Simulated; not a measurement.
## BiCl3 (model cell, started as ReO3 type): following an unstable mode

Aim: this structure of BiCl3 (model cell, started as ReO3 type) is to be tested for unstable modes, and one is followed downhill.

Calculated with an electronic-structure code; DFT PBE, scalar-relativistic, plane waves, PAW.

The structure was built from a prototype and need not be the compound's stable phase.

### 1. The starting structure

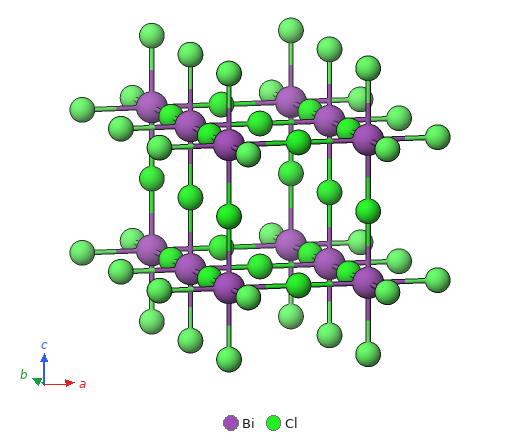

Start, viewed slightly off an axis; bismuth purple, chlorine green. 1×2×1 cells are drawn. Some periodic images of atoms are drawn too.

Coordinates:

```cif
data_structure
_symmetry_space_group_name_H-M 'Pm-3m'
_symmetry_Int_Tables_number 221
_cell_length_a 5.4453
_cell_length_b 5.4453
_cell_length_c 5.4453
_cell_angle_alpha 90.000
_cell_angle_beta 90.000
_cell_angle_gamma 90.000
_cell_volume 161.46
loop_
_atom_site_label
_atom_site_type_symbol
_atom_site_symmetry_multiplicity
_atom_site_Wyckoff_symbol
_atom_site_fract_x
_atom_site_fract_y
_atom_site_fract_z
_atom_site_occupancy
Bi1 Bi 1 a 0.00000 0.00000 0.00000 1
Cl1 Cl 3 d 0.50000 0.00000 0.00000 1
```

### 2. Response at finite wavevector

The cell comes from relaxations at this level that are not shown. Stability and thermal properties need the whole zone. Linear response on a 2×2×2 q mesh gives force constants as far as a supercell of that size would, and the tensors from the zone-centre run are typed in so that the long-range dipole term is interpolated apart.

The input, input.yaml:

```yaml
crystal:
  lattice:
    - [5.4453001121, 0.0, 0.0]
    - [0.0, 5.4453001121, 0.0]
    - [0.0, 0.0, 5.4453001121]
  atoms:
    - { symbol: Bi, position: [0.0, 0.0, 0.0] }
    - { symbol: Cl, position: [0.5, 0.0, 0.0] }
    - { symbol: Cl, position: [0.0, 0.5, 0.0] }
    - { symbol: Cl, position: [0.0, 0.0, 0.5] }
kpoints:
  mp_grid: { grid: [4, 4, 4] }
hamiltonian:
  xc: pbe
scf:
  occupations: { method: fixed }
output:
  eigenvalues: true
phonons:
  method: dfpt
  qmesh: [2, 2, 2]
  temperatures: { t_max: 1000, t_step: 50 }
  qpath:
    path:
      - [[0.0, 0.0, 0.0], [0.0, 0.5, 0.0], [0.5, 0.5, 0.0], [0.0, 0.0, 0.0], [0.5, 0.5, 0.5], [0.0, 0.5, 0.0]]
      - [[0.5, 0.5, 0.5], [0.5, 0.5, 0.0]]
    npoints: 10
  non_analytic_term:
    high_frequency_dielectric_tensor: [[5.2808, 0.0, 0.0], [0.0, 5.2808, 0.0], [0.0, 0.0, 5.2808]]
    born_effective_charges:
      - { species: Bi, tensor: [[6.6036, 0.0, 0.0], [0.0, 6.6036, 0.0], [0.0, 0.0, 6.6036]] }
      - { species: Cl, tensor: [[-5.8668, 0.0, 0.0], [0.0, -0.3684, 0.0], [0.0, 0.0, -0.3684]] }
      - { species: Cl, tensor: [[-0.3684, 0.0, 0.0], [0.0, -5.8668, 0.0], [0.0, 0.0, -0.3684]] }
      - { species: Cl, tensor: [[-0.3684, 0.0, 0.0], [0.0, -0.3684, 0.0], [0.0, 0.0, -5.8668]] }
    source: "zone-centre run at this cell"
```

Run with:

```bash
$ dft run input.yaml --threads 4 --pin off --max-ram 7168MiB --backend cpu --events-out ev --progress --plain --runs-dir out
```

Numbers of over 12 decimals in the logs are rounded to 6 here.

The program printed:

```text
Engine: dft, aarch64-unknown-linux-gnu
Pseudopotentials: kind: paw
Pseudopotential: Bi, paw, valence charge 15, recommended cutoff 420 eV (normal), Bi.paw
Pseudopotential: Cl, paw, valence charge 7, recommended cutoff 420 eV (normal), Cl.paw
Functional definition: PBE
  parameter kappa = 0.804
  parameter beta = 0.066725
  exchange = pbe_x(kappa = kappa, mu = beta*pi^2/3)
  correlation = pbe_c(beta = beta)
Crystal: 4 atoms, lattice volume = 161.460 Å³
Basis set: ecut = 420 eV, 3119 PW (Γ), exchange–correlation on 80×80×80 points (8 copies of the dense FFT grid, shifted against one another)
Bands: 22, of which v1, the nominal top of the filled ones, is band 18 counted from 1 (17 counted from 0)
Symmetry: 48 space group operations
k-points: 10 of 64
Non-local potential: Bi, projectors of the file, l = 0: 2, l = 1: 2, l = 2: 2, l = 3: 2
Non-local potential: Cl, projectors of the file, l = 0: 2, l = 1: 2, l = 2: 2
PAW form: soft (Blöchl's): semilocal exchange-correlation on the pseudo side does not see the compensation charge
PAW one-centre angular grid: Bi, 590 points (default); XC on 64 Gauss nodes
PAW one-centre angular grid: Cl, 110 points (default); XC on 64 Gauss nodes
Initial density: superposition of atomic densities (neutral atoms: chi_scale 0, normalization atom), corrected by the library's trained network
Initial wavefunctions: pseudopotential atomic-orbital guess
Functional: x = pbe(κ = 0.804, μ = 0.219515), c = pbe(β = 0.066725)
SCF iter   1: F=—  HF=-15638.665288 eV  |F-HF|=—  |Δ(HF+E_count)|=         —  Δρ=1.53e-3  dr2=1.14e-2  ethr=1.77e-3  ⟨swp⟩=5.2  Hψ=973  notcnv=0  defer=15
preconditioner: auto → Resta (q_TF=auto, 2.125 Å⁻¹)  ε∞=3.2  [insulator: Δε(μ)=1.310 eV  Ē_g=10.083 eV  n_scr=26 (ndim 8)  ℏωp=14.9 eV  f_vac=0.301  ε∞_Penn≈3.2  vacuum switching on, ρ_ref=7.4e-3 e/Å³]
SCF iter   2: F=—  HF=-15638.665173 eV  |F-HF|=—  |Δ(HF+E_count)|=   1.15e-4  Δρ=7.32e-4  dr2=2.67e-3  ethr=3.15e-5  ⟨swp⟩=3.0  Hψ=458  notcnv=0  defer=15
SCF iter   3: F=—  HF=-15638.666407 eV  |F-HF|=—  |Δ(HF+E_count)|=   1.23e-3  Δρ=2.43e-4  dr2=2.75e-4  ethr=7.42e-6  ⟨swp⟩=2.8  Hψ=368  notcnv=0  defer=15
SCF iter   4: F=—  HF=-15638.666322 eV  |F-HF|=—  |Δ(HF+E_count)|=   8.45e-5  Δρ=7.19e-5  dr2=1.07e-5  ethr=7.64e-7  ⟨swp⟩=2.9  Hψ=401  notcnv=0  defer=15
SCF iter   5: F=—  HF=-15638.666315 eV  |F-HF|=—  |Δ(HF+E_count)|=   7.13e-6  Δρ=1.30e-5  dr2=4.73e-7  ethr=2.97e-8  ⟨swp⟩=2.3  Hψ=300  notcnv=0  defer=14
SCF iter   6: F=—  HF=-15638.666309 eV  |F-HF|=—  |Δ(HF+E_count)|=   6.11e-6  Δρ=2.97e-6  dr2=1.11e-8  ethr=1.31e-9  ⟨swp⟩=2.0  Hψ=395  notcnv=0  defer=12
SCF iter   7: F=—  HF=-15638.666309 eV  |F-HF|=—  |Δ(HF+E_count)|=   8.59e-9  Δρ=6.58e-7  dr2=7.05e-10  ethr=3.07e-11  ⟨swp⟩=2.0  Hψ=400  notcnv=0  defer=12
SCF iter   8: F=—  HF=-15638.666309 eV  |F-HF|=—  |Δ(HF+E_count)|=  1.53e-10  Δρ=1.09e-7  dr2=2.54e-11  ethr=1.96e-12  ⟨swp⟩=2.0  Hψ=400  notcnv=0  defer=12
SCF iter   9: F=-15638.666309 eV  HF=-15638.666309 eV  |F-HF|=7.28e-12  |Δ(HF+E_count)|=  1.09e-11  Δρ=9.01e-9  dr2=1.03e-13  ethr=1.00e-12  ⟨swp⟩=10.8  Hψ=1488  notcnv=0
SCF 1 converged in 9 iterations: F = -15638.666309 eV  dr2 = 1.03e-13
  greatest PAW one-centre occupation: 0.991 electrons in one spin orbital (limit 2), on the Bi atom at site 0 (counted from 0), in its partial waves of l = 2
NSCF: frozen V_eff on 10 k-points
NSCF: frozen V_eff on 27 k-points
DFPT response loops at q = (0, 0, 0) (fractional): preconditioner auto → none (the input reference at scf.mixing.eps_inf says where Resta's filter doesn't serve); β = 0.50; Broyden in place of MSR1
NSCF: frozen V_eff on 54 k-points
DFPT response loops at q = (0, 0, -0.5) (fractional): mixed as the last ones told, above
NSCF: frozen V_eff on 54 k-points
DFPT response loops at q = (0, -0.5, -0.5) (fractional): mixed as the last ones told, above
NSCF: frozen V_eff on 54 k-points
DFPT response loops at q = (-0.5, -0.5, -0.5) (fractional): mixed as the last ones told, above
SCF converged after 9 iterations
Free energy (F): -15638.666309 eV
Harris-Foulkes:  -15638.666309 eV  (|F-HF|=7.28e-12)
Internal energy: -15638.666309 eV  (E = F + TS)
E sigma→0 (E₀):  -15638.666309 eV
Fermi energy:    0.563927 eV
--- Per-component energies (eV) ---
  E_band       = -353.951448
  E_kinetic    = 780.755504
  E_local      = -3510.196349  (includes V_loc(G=0)·N_el)
  E_nonlocal   = 649.272444
  E_hartree    = 1255.864343
  E_xc         = -471.941842
  E_vxc        = -508.838624  (∫ρ·V_xc dr)
  E_paw        = -12640.508575  (= ΣΔE_a)
  E_vpaw       = -276.672971  (= ΣTr[D̂ρ^β])
  E_aug_tail   = -0.000144  (compensation charges beyond the density's cutoff)
  E_ewald      = -1701.911690
  E_smearing   = -0.000000  (= −TS)
  E_closure    = -0.000000  (closes the sum)
  Σ components = -15638.666309   (vs F -15638.666309, Δ=0.00e0)
--- Band table (eV; the first three rows and the last of 10) ---
  k-point 0: bands = [... 14 lower, -0.9445, -0.8968, -0.8968, -0.8968, 6.1039, 6.5240, 6.5240, 6.5240]
  k-point 1: bands = [... 14 lower, -0.9902, -0.9323, -0.9156, -0.9156, 4.7441, 6.1988, 6.1988, 6.5984]
  k-point 2: bands = [... 14 lower, -0.9672, -0.9448, -0.9160, -0.9160, 2.8725, 5.9900, 5.9900, 7.6647]
  k-point 9: bands = [... 14 lower, -0.4286, -0.4286, -0.4286, 0.5639, 1.8304, 1.8304, 1.8304, 7.4442]
--- Phonons (Γ-DFPT): 3 representative perturbations + reference (Σ response iterations 9) ---
  ASR residual: 3.503e-5 → 0.000e0 eV/Å²; symmetrization residual: 1.068e-5 eV/Å²
  ASR residual per site (eV/Å²): 2.51e-5 3.50e-5 3.50e-5 3.50e-5
  Γ frequencies (cm⁻¹): -96.94 -96.94 -96.94 0.00 0.00 0.00 2.59 2.59 2.59 39.40 39.40 39.40
--- Phonons (arbitrary-q DFPT): 4 irreducible q on the 2×2×2 mesh ---
  q = [0.0000, 0.0000, 0.0000] (star 1, of the zone-centre solve; hermiticity 1.35e-5, symmetrization 9.37e-12): -96.94 -96.94 -96.94 -0.00 0.00 0.00 2.59 2.59 2.59 39.40 39.40 39.40
  q = [0.0000, 0.0000, -0.5000] (star 3, 7 solved perturbations in 171 linear systems a pass and spin channel, the states on 27 of 64 k-point pairs; hermiticity 3.10e-6, symmetrization 8.28e-13): -93.86 -93.86 16.60 16.60 28.97 38.01 38.01 40.97 40.97 44.02 118.19 272.45
  q = [0.0000, -0.5000, -0.5000] (star 3, 7 solved perturbations in 171 linear systems a pass and spin channel, the states on 27 of 64 k-point pairs; hermiticity 2.58e-6, symmetrization 8.72e-14): -90.60 -42.84 36.47 36.47 40.26 40.26 40.36 75.37 117.14 117.14 213.81 285.33
  q = [-0.5000, -0.5000, -0.5000] (star 1, 3 solved perturbations in 63 linear systems a pass and spin channel, the states on 27 of 64 k-point pairs; hermiticity 2.78e-13, symmetrization 5.78e-13): -42.98 -42.98 -42.98 74.06 74.06 74.06 118.28 118.28 118.28 212.41 212.41 295.56
  sum rule: each row above includes the acoustic sum rule's correction from the zone centre's row sums; it moved no ω² by more than (0.52 cm⁻¹)²
  mesh force constants: q→R imaginary residual 5.36e-47; ASR residual 3.503e-5 → 0.000e0 eV/Å²; symmetrization residual 4.441e-15 eV/Å²
  interpolated dispersion: 63 rows × 12 modes
  density of states and harmonic sums: on the 12×12×12 q-mesh, interpolated from the force constants of a 2×2×2 supercell (with the dipole–dipole term of supplied tensors)
  largest difference from the sums on the solved wave vectors: F 1.61e-1 eV, S 1.61e-4 and C_V 3.23e-5 eV/K
  zero-point energy: 0.053069 eV/cell   skipped modes (ω ≤ 0): 221, of them read as no rigid motion or as one in doubt: 218 (2.628e0 modes/cell left out, lowest -96.94 cm⁻¹)   left out of the sums: 2.19e-1 of the cell's modes: C_V's classical limit lies that fraction below 3 k_B per atom; for a crystal, a wire or a layer, F and S can be off by more, and a phonons.interpolated_qmesh denser along its periods is the remedy for the sampling
```

Elapsed: 40 s, on 4 threads of Arm Neoverse V2, shared host; peak memory 0.72 GiB.

The column dr2 measures how far the density is from self-consistency, as an energy; F and HF (Harris–Foulkes) agree once it is small.

A gap read on the k-mesh alone can miss the band edges.

This step gave:

* gap on the k-mesh: 1.266 eV
* volume per atom: 40.37 Å³
* sum-rule residual before enforcement: 3.50e-5 eV/Å²
* lowest frequency on the path: -96.94 cm⁻¹
* point group: m-3m
* highest frequency on the path or at a solved wavevector: 295.6 cm⁻¹
* highest optical mode at the zone centre (no LO-TO term): 39.4 cm⁻¹
* lowest optical zone-centre mode: -96.94 cm⁻¹
* lowest mode on the q mesh (acoustic modes at Γ apart): -96.94 cm⁻¹

Frequencies (cm⁻¹) solved at each irreducible wavevector; negative means imaginary. Frequencies by wavevector, by row:

```
q in reciprocal lattice units  star  mode 1  mode 2  mode 3  mode 4  mode 10  mode 11  mode 12
                        0 0 0     1   -96.9   -96.9   -96.9       0     39.4     39.4     39.4
                     0 0 -0.5     3   -93.9   -93.9    16.6    16.6       44    118.2    272.4
                  0 -0.5 -0.5     3   -90.6   -42.8    36.5    36.5    117.1    213.8    285.3
               -0.5 -0.5 -0.5     1     -43     -43     -43    74.1    212.4    212.4    295.6
```

Interpolated from a 2×2×2 q mesh, with the LO-TO term (at Γ the limit along the path; where Γ stands inside the path, tables give the limit on arrival). Phonon branches along the path, in cm⁻¹:

```
    point  branch 1  branch 2  branch 3  branch 4  branch 9  branch 10  branch 11  branch 12
        Γ       -97       -97         0         0        33         39         39        244
        X       -94       -94        17        17        41         44        118        272
        M       -91       -43        36        36       117        117        214        285
        Γ       -97       -97         0         0        33         39         39        244
        R       -43       -43       -43        74       118        212        212        296
        X       -94       -94        17        17        41         44        118        272
jump to R       -43       -43       -43        74       118        212        212        296
        M       -91       -43        36        36       117        117        214        285
```

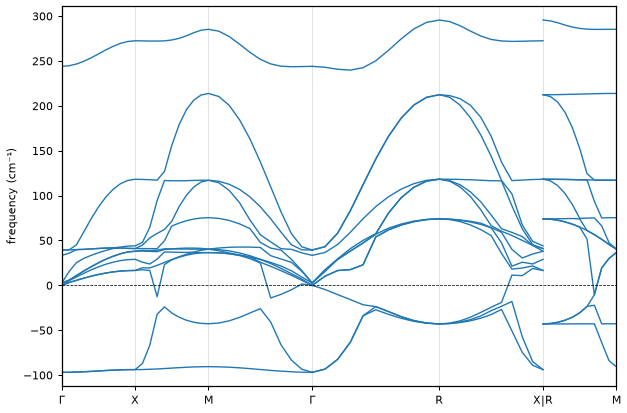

Phonon branches along the path.

Symmetry leaves 4 wavevectors to solve. The lowest mode among them, the acoustic zeros apart, lies at Γ and is imaginary, 96.9i cm⁻¹, so the energy falls along it.

### 3. The mode frozen in, largest atomic shift 0 Å

The mode followed lies at Γ with frequency 96.9i cm⁻¹ and is 3-fold degenerate, the softest among the wavevectors solved. At small amplitude the distorted cell has space group no. 160 by a symmetry search on the positions. The undistorted cell that holds it gives the zero of energy on the same k mesh.

input.yaml, the sections that differ from step 2:

```yaml
scf:
  occupations: { method: gaussian, width: 0.02 }
output:
  forces: true
  stress: true
  eigenvalues: true
# crystal, kpoints, hamiltonian: as in step 2
# phonons: removed
```

The program printed:

```text
[...]
Crystal: 4 atoms, lattice volume = 161.460 Å³
Basis set: ecut = 420 eV, 3119 PW (Γ), exchange–correlation on 80×80×80 points (8 copies of the dense FFT grid, shifted against one another)
Bands: 22, of which v1, the nominal top of the filled ones, is band 18 counted from 1 (17 counted from 0)
Symmetry: 48 space group operations
[...]
k-points: 10 of 64
[...]
--- Band table (eV; the first three rows and the last of 10) ---
  k-point 0: bands = [... 14 lower, -0.9445, -0.8968, -0.8968, -0.8968, 6.1039, 6.5240, 6.5240, 6.5240]
  k-point 1: bands = [... 14 lower, -0.9902, -0.9323, -0.9156, -0.9156, 4.7442, 6.1988, 6.1988, 6.5983]
  k-point 2: bands = [... 14 lower, -0.9672, -0.9448, -0.9160, -0.9160, 2.8725, 5.9900, 5.9900, 7.6647]
  k-point 9: bands = [... 14 lower, -0.4285, -0.4285, -0.4285, 0.5639, 1.8304, 1.8304, 1.8304, 7.4441]
[key lines of the parts left out:]
SCF converged after 6 iterations
Free energy (F): -15638.666309 eV
Fermi energy:    1.197019 eV
P = ⅓ Tr σ = -0.0074 GPa (-0.074 kbar)
```

Wall time 0.64 s (4 threads); peak memory 0.41 GiB; 2.1 s of CPU time.

This step gave:

```yaml
pressure: -0.007399 GPa
gap_on_the_k_mesh: 1.267 eV
energy_from_the_undistorted_cell: 0 meV/atom
```

At this level the gap is 1.27 eV on the k-mesh of the self-consistent run, which can miss the band edges.

### 4. The mode frozen in, largest atomic shift 0.14 Å

The atoms are moved along the unstable eigenvector, the largest shift by 0.14 Å, with the cell fixed.

input.yaml, the sections that differ from step 3:

```yaml
crystal:
  lattice:
    - [5.4453001121, 0.0, 0.0]
    - [0.0, 5.4453001121, 0.0]
    - [0.0, 0.0, 5.4453001121]
  atoms:
    - { symbol: Bi, position: [-0.0058855354, 0.0058855354, 0.0058855354] }
    - { symbol: Cl, position: [0.5247245931, -0.0049855389, -0.0049855389] }
    - { symbol: Cl, position: [0.0049855389, 0.4752754069, -0.0049855389] }
    - { symbol: Cl, position: [0.0049855389, -0.0049855389, 0.4752754069] }
# kpoints, hamiltonian, scf, output: as in step 3
```

The program printed:

```text
[...]
Crystal: 4 atoms, lattice volume = 161.460 Å³
Basis set: ecut = 420 eV, 3119 PW (Γ), exchange–correlation on 80×80×80 points (8 copies of the dense FFT grid, shifted against one another)
Bands: 22, of which v1, the nominal top of the filled ones, is band 18 counted from 1 (17 counted from 0)
Symmetry: 6 space group operations
[...]
k-points: 13 of 64 (time reversal used)
[...]
--- Band table (eV; the first three rows and the last of 13) ---
  k-point 0: bands = [... 14 lower, -0.9754, -0.9491, -0.9491, -0.9266, 6.0784, 6.6077, 6.7161, 6.7161]
  k-point 1: bands = [... 14 lower, -0.9739, -0.9569, -0.9504, -0.9312, 4.9588, 6.3385, 6.3930, 6.5701]
  k-point 2: bands = [... 14 lower, -1.0139, -0.9602, -0.9506, -0.8790, 3.1679, 6.1431, 6.1873, 7.6083]
  k-point 12: bands = [... 14 lower, -0.4940, -0.4940, -0.4666, 0.5341, 2.1897, 2.1897, 2.2023, 7.4178]
[key lines of the parts left out:]
SCF converged after 6 iterations
Free energy (F): -15638.679382 eV
Fermi energy:    1.361820 eV
P = ⅓ Tr σ = 1.1483 GPa (11.483 kbar)
```

It took 1 s on 4 threads; peak memory 0.39 GiB.

This step gave:

```yaml
pressure: 1.148 GPa
gap_on_the_k_mesh: 1.656 eV
energy_from_the_undistorted_cell: -3.268 meV/atom
```

The energy, extrapolated to zero smearing, is -3.27 meV/atom against the undistorted cell.

The run ends at a pressure of 1.15 GPa, with forces up to 0.11 eV/Å.

### 5. Energy along the mode, all amplitudes (two of the runs are shown above)

An imaginary frequency means negative curvature, so the energy should fall and then rise again as anharmonic terms take over.

Numbers from this step:

* depth at the lowest point sampled: 3.268 meV/atom
* largest atomic shift at that point: 0.14 Å

Energy from the parent against largest atomic shift:

```
largest atomic shift (Å)  energy from the parent (meV/atom)
                  0.0000                                  0
                  0.0400                             -0.901
                  0.0800                              -2.89
                  0.1400                              -3.27
                  0.2200                               18.4
```

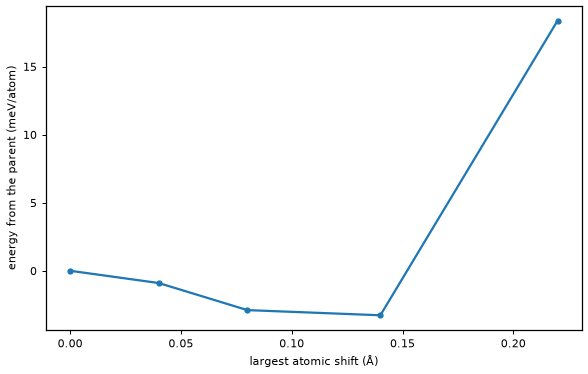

Energy from the parent against largest atomic shift.

Displacement at unit largest shift by atom:

```
atom  x (Å)  y (Å)  z (Å)  size
 Bi1  -0.23   0.23   0.23  0.40
 Cl2   0.96  -0.19  -0.19  1.00
 Cl3   0.19  -0.96  -0.19  1.00
 Cl4   0.19  -0.19  -0.96  1.00
```

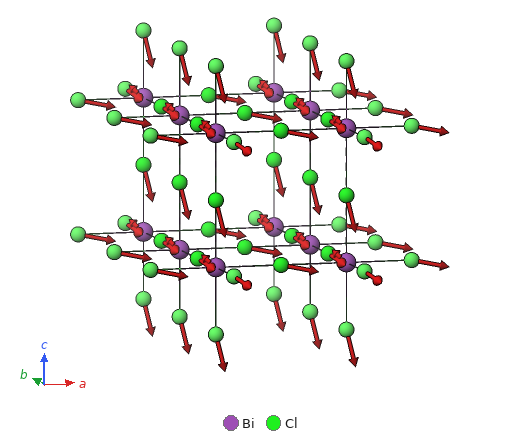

Displacement at unit largest shift as arrows, the longest 1.00 Å. 1×2×1 cells are drawn. Some periodic images of atoms are drawn too.

The lowest of the steps tried is at 0.14 Å, 3.27 meV/atom below the parent; the bottom of the well need not coincide with a step.

(Continued in part 2 of 3.)

[Logs are printed without paths, hosts, clocks, repeated set-up lines and the standing remarks that a program may print on its own settings, such as how far it seeks lower states.]

[Hosts, paths, dates, database ids (printed as entryN), source tags and the programs' standing remarks are cut or masked in the printed files.]
